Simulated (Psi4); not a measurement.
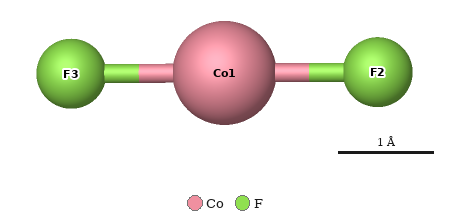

Fig. 1: The structure as given in the input (ball-and-stick view, seen on its broad side; atoms are numbered from 1 in the order of the input). Sticks mark near contacts. Bond lengths as drawn: Co–F 1.62 Å.

**Run report: CoF2, excited-state calculation**

CoF2, multiplicity 4, SMILES [F][Co][F], computed with CIS/def2-TZVP, UHF (Psi4 1.11).

The geometry comes from this level: GFN2-xTB.

What the program printed:
```
Psi4 1.11 release

   => Loading Basis Set <=

    Name: DEF2-TZVP
    Role: ORBITAL
    Keyword: BASIS

         ---------------------------------------------------------
                                   SCF
                              UHF Reference
                        1 Threads,   1525 MiB Core
         ---------------------------------------------------------

  ==> Geometry <==

    Molecular point group: c1
    Full point group: C1v

    Geometry (in Angstrom), charge = 0, multiplicity = 4:

       Center              X                  Y                   Z               Mass
    ------------   -----------------  -----------------  -----------------  -----------------
         CO           0.000003916867     0.000011377120     0.000040987839    58.933194290000
         F            0.000003916867     0.000011377120     1.616417521973    18.998403162730
         F           -0.000016067017    -0.000046669037    -1.616544666567    18.998403162730

  Running in c1 symmetry.

  Rotational constants: A = 774588183.44224  B =      0.16979  C =      0.16979 [cm^-1]
  Rotational constants: A = 23221569545190.46094  B =   5090.12964  C =   5090.12964 [MHz]
  Nuclear repulsion =  172.356981708475871

  Charge       = 0
  Multiplicity = 4
  Electrons    = 45
  Nalpha       = 24
  Nbeta        = 21

  ==> Algorithm <==

  SCF Algorithm Type is DISK_DF.
  DIIS enabled.
  MOM disabled.
  Fractional occupation disabled.
  Guess Type is SAD.
  Energy threshold   = 1.00e-06
  Density threshold  = 1.00e-06
  Integral threshold = 1.00e-12

  ==> Primary Basis <==

  Basis Set: DEF2-TZVP
    Blend: DEF2-TZVP
    Number of shells: 37
    Number of basis functions: 107
    Number of Cartesian functions: 124
    Spherical Harmonics?: true
    Max angular momentum: 3

   => Loading Basis Set <=

    Name: (DEF2-TZVP AUX)
    Role: JKFIT
    Keyword: DF_BASIS_SCF

  ==> Integral Setup <==

  ==> DiskDFJK: Density-Fitted J/K Matrices <==

    J tasked:                  Yes
    K tasked:                  Yes
    wK tasked:                  No
    Integrals threads:           1
    Memory [MiB]:             1144
    Algorithm:                Core
    Integral Cache:           NONE
    Schwarz Cutoff:          1E-12
    Fitting Condition:       1E-10

   => Auxiliary Basis Set <=

  Basis Set: (DEF2-TZVP AUX)
    Blend: DEF2-UNIVERSAL-JKFIT
    Number of shells: 108
    Number of basis functions: 418
    Number of Cartesian functions: 563
    Spherical Harmonics?: true
    Max angular momentum: 6

  Minimum eigenvalue in the overlap matrix is 3.7267839858E-03.
  Reciprocal condition number of the overlap matrix is 8.9605308544E-04.
    Using symmetric orthogonalization.

  ==> Pre-Iterations <==

  SCF Guess: Superposition of Atomic Densities via on-the-fly atomic UHF (no occupation information).

   -------------------------
    Irrep   Nso     Nmo
   -------------------------
     A        107     107
   -------------------------
    Total     107     107
   -------------------------

  ==> Iterations <==

                           Total Energy        Delta E     RMS |[F,P]|

   @DF-UHF iter SAD: -1577.81707851164333   -1.57782e+03   0.00000e+00
   @DF-UHF iter   1: -1576.64651133659936   -1.57665e+03   3.71764e-02 ODA
   @DF-UHF iter   2: -1577.94701238058110   -1.30050e+00   1.30301e-02 EDIIS+DIIS
   @DF-UHF iter   3: -1579.93867707216850   -1.99166e+00   8.69961e-03 EDIIS+DIIS
   @DF-UHF iter   4: -1580.25069724365562   -3.12020e-01   3.74778e-03 ADIIS+DIIS
   @DF-UHF iter   5: -1580.38075060090500   -1.30053e-01   1.38094e-03 ADIIS+DIIS
   @DF-UHF iter   6: -1580.40139761282717   -2.06470e-02   5.42403e-04 ADIIS+DIIS
   @DF-UHF iter   7: -1580.40482298481493   -3.42537e-03   1.87884e-04 ADIIS+DIIS
   @DF-UHF iter   8: -1580.40513736073831   -3.14376e-04   9.15772e-05 DIIS
   @DF-UHF iter   9: -1580.40527252458901   -1.35164e-04   2.96238e-05 DIIS
   @DF-UHF iter  10: -1580.40527930066014   -6.77607e-06   1.41692e-05 DIIS
   @DF-UHF iter  11: -1580.40528113838354   -1.83772e-06   3.96453e-06 DIIS
   @DF-UHF iter  12: -1580.40528134974375   -2.11360e-07   1.60804e-06 DIIS
   @DF-UHF iter  13: -1580.40528138978834   -4.00446e-08   7.59903e-07 Converged
  Energy and wave function converged.

  ==> Post-Iterations <==

   @Spin Contamination Metric:   1.348295267E-02
   @S^2 Expected:                3.750000000E+00
   @S^2 Observed:                3.763482953E+00
   @S   Expected:                1.500000000E+00
   @S   Observed:                1.500000000E+00

    Orbital Energies [Eh]
    ---------------------

    Alpha Occupied:

       1A   -283.058695     2A    -34.917046     3A    -30.213253
       4A    -30.146481     5A    -30.146265     6A    -26.239080
       7A    -26.239047     8A     -4.668647     9A     -3.291100
      10A     -3.128163    11A     -3.127696    12A     -1.550176
      13A     -1.527274    14A     -0.820201    15A     -0.807228
      16A     -0.807072    17A     -0.653918    18A     -0.653918
      19A     -0.629869    20A     -0.626276    21A     -0.626267
      22A     -0.573983    23A     -0.573947    24A     -0.558868

    Alpha Virtual:

      25A      0.059713    26A      0.214257    27A      0.214403
      28A      0.270989    29A      0.270989    30A      0.310300
      31A      0.341184    32A      0.341224    33A      0.374583
      34A      0.397438    35A      0.766814    36A      0.832175
      37A      0.832199    38A      0.858109    39A      0.998964
      40A      0.998985    41A      1.116842    42A      1.116842
      43A      1.120473    44A      1.120587    45A      1.242537
      46A      1.333433    47A      1.757399    48A      1.765403
      49A      1.981366    50A      1.981588    51A      2.265196
      52A      2.265196    53A      2.309768    54A      2.309768
      55A      2.385561    56A      2.385696    57A      2.592165
      58A      2.671844    59A      2.671880    60A      3.176668
      61A      3.414963    62A      3.692980    63A      3.692992
      64A      3.787212    65A      3.869278    66A      3.869290
      67A      3.969817    68A      4.151613    69A      4.151782
      70A      4.213168    71A      4.213168    72A      4.449420
      73A      4.450164    74A      4.939093    75A      5.125301
      76A      5.125301    77A      5.164098    78A      5.164324
      79A      5.197471    80A      5.197471    81A      5.596054
      82A      7.407954    83A      7.407954    84A      7.421512
      85A      7.421512    86A      7.426954    87A      7.426964
      88A      7.429837    89A      7.429837    90A      7.429898
      91A      7.429898    92A      7.449060    93A      7.449070
      94A      7.618884    95A      7.704220    96A      8.901158
      97A      8.901158    98A      8.922993    99A      8.922993
     100A      8.977821   101A      8.977830   102A      9.145689
     103A      9.145699   104A      9.469216   105A      9.510033
     106A     58.773605   107A     58.823684

    Beta Occupied:

       1A   -283.055400     2A    -34.812549     3A    -30.067627
       4A    -30.067599     5A    -30.065342     6A    -26.234283
       7A    -26.234253     8A     -4.390203     9A     -2.888011
      10A     -2.887755    11A     -2.785047    12A     -1.534780
      13A     -1.510316    14A     -0.690050    15A     -0.621470
      16A     -0.615483    17A     -0.615472    18A     -0.600313
      19A     -0.600309    20A     -0.522305    21A     -0.522304

    Beta Virtual:

      22A      0.017303    23A      0.212666    24A      0.239540
      25A      0.239553    26A      0.254222    27A      0.254453
      28A      0.276859    29A      0.276860    30A      0.359572
      31A      0.359647    32A      0.383177    33A      0.383221
      34A      0.467412    35A      0.771926    36A      0.837710
      37A      0.837727    38A      0.865463    39A      1.007569
      40A      1.007586    41A      1.148804    42A      1.148805
      43A      1.248733    44A      1.254441    45A      1.254595
      46A      1.336498    47A      1.836256    48A      1.851563
      49A      2.028735    50A      2.028818    51A      2.269803
      52A      2.269803    53A      2.314960    54A      2.314960
      55A      2.414591    56A      2.414627    57A      2.613369
      58A      2.676828    59A      2.676855    60A      3.216763
      61A      3.467569    62A      3.704621    63A      3.704628
      64A      3.849650    65A      3.879623    66A      3.879633
      67A      4.035604    68A      4.274603    69A      4.274604
      70A      4.343309    71A      4.343522    72A      4.456732
      73A      4.469247    74A      5.033589    75A      5.263149
      76A      5.263149    77A      5.331014    78A      5.331015
      79A      5.393160    80A      5.393209    81A      5.766216
      82A      7.410664    83A      7.410664    84A      7.424113
      85A      7.424113    86A      7.430633    87A      7.430642
      88A      7.434702    89A      7.434702    90A      7.434761
      91A      7.434761    92A      7.451387    93A      7.451396
      94A      7.630551    95A      7.715618    96A      8.911895
      97A      8.911895    98A      8.933665    99A      8.933665
     100A      8.984486   101A      8.984494   102A      9.151232
     103A      9.151240   104A      9.479574   105A      9.517271
     106A     58.776343   107A     58.826396

    Final Occupation by Irrep:
              A
    DOCC [    21 ]
    SOCC [     3 ]
    NA   [    24 ]
    NB   [    21 ]

  @DF-UHF Final Energy: -1580.40528138978902

   => Energetics <=

    Nuclear Repulsion Energy =            172.3569817084758711
    One-Electron Energy =               -2538.6191853051332146
    Two-Electron Energy =                 785.8569222068682620
    Total Energy =                      -1580.4052813897892520

  UHF NO Occupations:
  HONO-2 :   22  A 1.0000000
  HONO-1 :   23  A 1.0000000
  HONO-0 :   24  A 1.0000000
  LUNO+0 :   25  A 0.0027444
  LUNO+1 :   26  A 0.0011039
  LUNO+2 :   27  A 0.0011039
  LUNO+3 :   28  A 0.0004796

Computation Completed

Properties will be evaluated at   0.000000,   0.000000,   0.000000 [a0]

Properties computed using the SCF density matrix

 Multipole Moments:

 ------------------------------------------------------------------------------------
     Multipole            Electronic (a.u.)      Nuclear  (a.u.)        Total (a.u.)
 ------------------------------------------------------------------------------------

 L = 1.  Multiply by 2.5417464519 to convert [e a0] to [Debye]
 Dipole X            :          0.0000294           -0.0000068            0.0000226
 Dipole Y            :          0.0000856           -0.0000197            0.0000659
 Dipole Z            :          0.0005191           -0.0000711            0.0004479
 Magnitude           :                                                    0.0004533

 ------------------------------------------------------------------------------------

	total time  =          3 seconds =       0.05 minutes

******************************************************************************************
**********                               WARNING                                **********
**********       The names of excited state variables changed between 1.5       **********
**********     and 1.6. For a quick solution, remove the symmetry specifier     **********
**********   from the variable name. For full details, see 'Notes on Psivars'   **********
**********                        in the documentation.                         **********
******************************************************************************************

         ---------------------------------------------------------
                         TDSCF excitation energies
         ---------------------------------------------------------

  ==> Options <==

     Residual threshold  : 1.0000e-04
     Initial guess       : denominators
     Reference           : UHF
     Solver type         : TDA (Davidson)

  ==> Requested Excitations <==

      8 singlet states with A symmetry

  ==> Seeking the lowest 8 singlet states with A symmetry

                         Generalized Davidson Solver

  ==> Options <==

    Max number of iterations        = 60
    Eigenvector tolerance           = 1.0000e-04
    Max number of expansion vectors = 1600

  => Iterations <=
                           Max[D[value]]     Max[|R|]   # vectors
  DavidsonSolver iter   1:   3.89755e-01  3.09168e-01     32
  DavidsonSolver iter   2:   2.38518e-01  1.96432e-01     40
  DavidsonSolver iter   3:   4.79634e-02  7.55597e-02     48
  DavidsonSolver iter   4:   2.87733e-03  1.81540e-02     56
  DavidsonSolver iter   5:   6.13699e-04  1.15042e-02     64
  DavidsonSolver iter   6:   5.19927e-05  1.56457e-03     72
  DavidsonSolver iter   7:   1.13647e-06  8.18972e-04     77
  DavidsonSolver iter   8:   3.04777e-07  1.03851e-03     81
  DavidsonSolver iter   9:   1.61746e-02  1.09413e-01     85
  DavidsonSolver iter  10:   3.10418e-03  3.57830e-02     88
  DavidsonSolver iter  11:   4.39689e-03  4.37074e-02     90
  DavidsonSolver iter  12:   8.16266e-04  1.62760e-02     92
  DavidsonSolver iter  13:   1.15503e-04  7.09090e-03     94
  DavidsonSolver iter  14:   1.58359e-05  3.02927e-03     96
  DavidsonSolver iter  15:   4.18887e-06  2.18772e-03     98
  DavidsonSolver iter  16:   7.55216e-06  4.54852e-03    100
  DavidsonSolver iter  17:   2.45540e-05  5.14707e-03    102
  DavidsonSolver iter  18:   7.35695e-06  2.58674e-03    104
  DavidsonSolver iter  19:   9.63354e-07  9.90050e-04    105
  DavidsonSolver iter  20:   1.53282e-07  5.49493e-04    106
  DavidsonSolver iter  21:   3.03777e-08  2.08970e-04    107
  DavidsonSolver iter  22:   3.53562e-09  6.30767e-05    108      Converged

******************************************************************************************
**********                               WARNING                                **********
**********  Length-gauge rotatory strengths are **NOT** gauge-origin invariant  **********
******************************************************************************************

                                    Excitation Energy         Total Energy        Oscillator Strength             Rotatory Strength
     #   Sym: GS->ES (Trans)        au              eV              au          au (length)    au (velocity)    au (length)    au (velocity)
    ---- -------------------- --------------- --------------- --------------- --------------- --------------- --------------- ---------------
     1        A->A (1 A)       0.00312         0.08488        -1580.40216      0.0000          0.0000          0.0000         -0.0000
     2        A->A (1 A)       0.00312         0.08488        -1580.40216      0.0000          0.0000         -0.0000          0.0000
     3        A->A (1 A)       0.02136         0.58131        -1580.38392      0.0000          0.0000          0.0000          0.0000
     4        A->A (1 A)       0.02166         0.58935        -1580.38362      0.0000          0.0000         -0.0000          0.0000
     5        A->A (1 A)       0.31031         8.44401        -1580.09497      0.0000          0.0000          0.0000          0.0000
     6        A->A (1 A)       0.31031         8.44406        -1580.09497      0.0000          0.0000          0.0000          0.0000
     7        A->A (1 A)       0.34749         9.45567        -1580.05779      0.0000          0.0000          0.0000          0.0000
     8        A->A (1 A)       0.36199         9.85022        -1580.04329      0.0000          0.0000          0.0000         -0.0000

Contributing excitations
Only contributions with abs(coeff) > 1.00e-01 will be printed:

Excited State    1 (1 A):   0.00312 au   14606.99 nm f = 0.0000
Alpha orbitals:
  Sums of squares: Xssq =  4.820797e-04
Beta orbitals:
  Sums of squares: Xssq =  9.995179e-01
     21a (b) ->  22a (b)   -0.601887 (36.227%)
     21a (b) ->  23a (b)   -0.628533 (39.505%)
     21a (b) ->  32a (b)   -0.254171 ( 6.460%)
     21a (b) ->  34a (b)    0.396326 (15.707%)

Excited State    2 (1 A):   0.00312 au   14606.56 nm f = 0.0000
Alpha orbitals:
  Sums of squares: Xssq =  4.820587e-04
Beta orbitals:
  Sums of squares: Xssq =  9.995179e-01
     20a (b) ->  22a (b)   -0.601887 (36.227%)
     20a (b) ->  23a (b)   -0.628534 (39.505%)
     20a (b) ->  32a (b)   -0.254172 ( 6.460%)
     20a (b) ->  34a (b)    0.396327 (15.707%)

Excited State    3 (1 A):   0.02136 au   2132.85 nm f = 0.0000
Alpha orbitals:
  Sums of squares: Xssq =  8.700041e-04
Beta orbitals:
  Sums of squares: Xssq =  9.991300e-01
     20a (b) ->  26a (b)    0.653227 (42.671%)
     20a (b) ->  30a (b)    0.233704 ( 5.462%)
     20a (b) ->  44a (b)    0.119428 ( 1.426%)
     21a (b) ->  27a (b)    0.656218 (43.062%)
     21a (b) ->  31a (b)    0.235431 ( 5.543%)
     21a (b) ->  45a (b)    0.120114 ( 1.443%)

Excited State    4 (1 A):   0.02166 au   2103.73 nm f = 0.0000
Alpha orbitals:
  Sums of squares: Xssq =  8.738479e-04
Beta orbitals:
  Sums of squares: Xssq =  9.991262e-01
     20a (b) ->  27a (b)   -0.656268 (43.069%)
     20a (b) ->  31a (b)   -0.235415 ( 5.542%)
     20a (b) ->  45a (b)   -0.120055 ( 1.441%)
     21a (b) ->  26a (b)    0.653274 (42.677%)
     21a (b) ->  30a (b)    0.233686 ( 5.461%)
     21a (b) ->  44a (b)    0.119367 ( 1.425%)

Excited State    5 (1 A):   0.31031 au   146.83 nm f = 0.0000
Alpha orbitals:
  Sums of squares: Xssq =  3.548437e-02
     17a (a) ->  25a (a)    0.146249 ( 2.139%)
Beta orbitals:
  Sums of squares: Xssq =  9.645156e-01
     21a (b) ->  22a (b)   -0.735723 (54.129%)
     21a (b) ->  23a (b)    0.256624 ( 6.586%)
     21a (b) ->  32a (b)    0.156861 ( 2.461%)
     21a (b) ->  34a (b)   -0.562195 (31.606%)

Excited State    6 (1 A):   0.31031 au   146.83 nm f = 0.0000
Alpha orbitals:
  Sums of squares: Xssq =  3.546499e-02
     18a (a) ->  25a (a)   -0.146249 ( 2.139%)
Beta orbitals:
  Sums of squares: Xssq =  9.645350e-01
     20a (b) ->  22a (b)    0.735730 (54.130%)
     20a (b) ->  23a (b)   -0.256627 ( 6.586%)
     20a (b) ->  32a (b)   -0.156862 ( 2.461%)
     20a (b) ->  34a (b)    0.562201 (31.607%)

Excited State    7 (1 A):   0.34749 au   131.12 nm f = 0.0000
Alpha orbitals:
  Sums of squares: Xssq =  9.668354e-01
     14a (a) ->  25a (a)    0.103857 ( 1.079%)
     19a (a) ->  33a (a)   -0.108682 ( 1.181%)
     24a (a) ->  25a (a)   -0.897006 (80.462%)
     24a (a) ->  30a (a)   -0.292442 ( 8.552%)
     24a (a) ->  34a (a)   -0.196650 ( 3.867%)
Beta orbitals:
  Sums of squares: Xssq =  3.316464e-02

Excited State    8 (1 A):   0.36199 au   125.87 nm f = 0.0000
Alpha orbitals:
  Sums of squares: Xssq =  9.644806e-01
     16a (a) ->  25a (a)    0.151750 ( 2.303%)
     16a (a) ->  30a (a)    0.124164 ( 1.542%)
     21a (a) ->  33a (a)    0.150555 ( 2.267%)
     23a (a) ->  25a (a)    0.882511 (77.883%)
     23a (a) ->  30a (a)    0.269410 ( 7.258%)
     23a (a) ->  34a (a)    0.198462 ( 3.939%)
Beta orbitals:
  Sums of squares: Xssq =  3.551936e-02
     17a (b) ->  22a (b)    0.176637 ( 3.120%)

******************************************************************************************
**********                               WARNING                                **********
**********       The names of excited state variables changed between 1.5       **********
**********     and 1.6. For a quick solution, remove the symmetry specifier     **********
**********   from the variable name. For full details, see 'Notes on Psivars'   **********
**********                        in the documentation.                         **********
******************************************************************************************

  Variable Map:
  ----------------------------------------------------------------------------
  "CURRENT ENERGY"           =>   -1580.405281389789
  "CURRENT REFERENCE ENERGY" =>   -1580.405281389789
  "HF KINETIC ENERGY"        =>    1580.999705815957
  "HF POTENTIAL ENERGY"      =>   -3161.404987205746
  "HF TOTAL ENERGY"          =>   -1580.405281389789
  "HF VIRIAL RATIO"          =>       1.999624019901
  "NUCLEAR REPULSION ENERGY" =>     172.356981708476
  "ONE-ELECTRON ENERGY"      =>   -2538.619185305133
  "SCF ITERATION ENERGY"     =>   -1580.405281389789
  "SCF ITERATIONS"           =>      13.000000000000
  "SCF TOTAL ENERGY"         =>   -1580.405281389789
  "TWO-ELECTRON ENERGY"      =>     785.856922206868

  Array Variable Map:
  ----------------------------------------------------------------------------
  "CURRENT DIPOLE"           =>       0.000022648629 ... 0.000447944144 1 by 3
  "SCF DIPOLE"               =>       0.000022648629 ... 0.000447944144 1 by 3
  "SCF TOTAL ENERGIES"       =>   -1580.405281389789 ... -1580.405281389789 1 by 1

    Psi4 run time: 0:00:14.64
```

The run was set up as follows.

The input (cof2.in):
```python
memory 1.6 GB

molecule {
  0 4
  Co     0.000020     0.000010     0.000070
  F     -0.015840    -0.019580     1.616250
  F      0.015830     0.019570    -1.616320
  symmetry c1
}

set basis def2-TZVP
set reference uhf
set scf_type disk_df
set save_jk true
set orbital_optimizer_package ooo

from psi4.driver.procrouting.response.scf_response import tdscf_excitations
result, w = energy('scf', return_wfn=True)
states = tdscf_excitations(w, states=8, tda=True)
print_variables()
```

Run as:
```bash
psi4 -i cof2.in -o cof2.out -n 1
```

Results in brief:

| quantity | value |
| --- | --- |
| outcome | converged |
| total energy | −1580.405281 hartree |
| basis functions | 107 |
| ⟨S²⟩ | 3.763 |
| lowest excitation | 0.08 eV |
| hardware | 1 thread of Intel Xeon @ 2.90GHz (Ice Lake), 16 GiB of memory available, shared host |
| wall time | 16 s |
| peak memory | 0.26 GiB |

Settings noted for this run: orbital_optimizer_package set to ooo.
